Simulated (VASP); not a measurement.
# How the atoms of Ga₄AsP₃ vibrate

Ga₄AsP₃ (space group P4̄3m, No. 215), a = 5.447 Å. The arrows show how the atoms move in one of the vibrations at the zone centre; half a period later all arrows turn round. Modes computed with LDA in VASP (4 × 4 × 4 k-points), at the computed lattice constants.

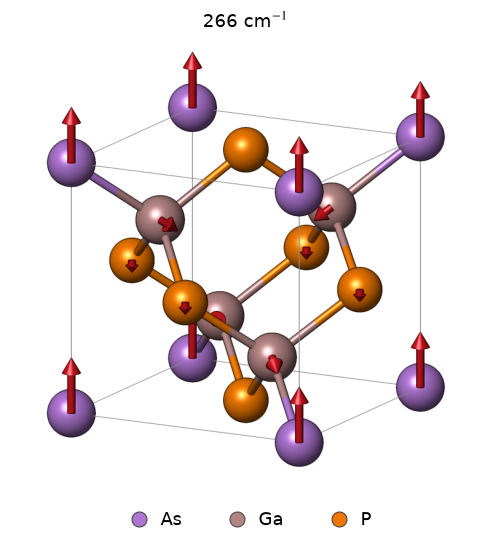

The mode at 266 cm⁻¹ is threefold, so the motion can also point elsewhere; in it As has 61 % of the kinetic energy.

The structure was drawn up for calculations; no measured crystal of this kind stands behind it.

Run time: 44 s on 16 MPI ranks of Intel Xeon 6975P-C (Granite Rapids), shared host (VASP, finite displacements, LDA, Ga4AsP3, 8 atoms, k-mesh 4×4×4, cutoff 500 eV).
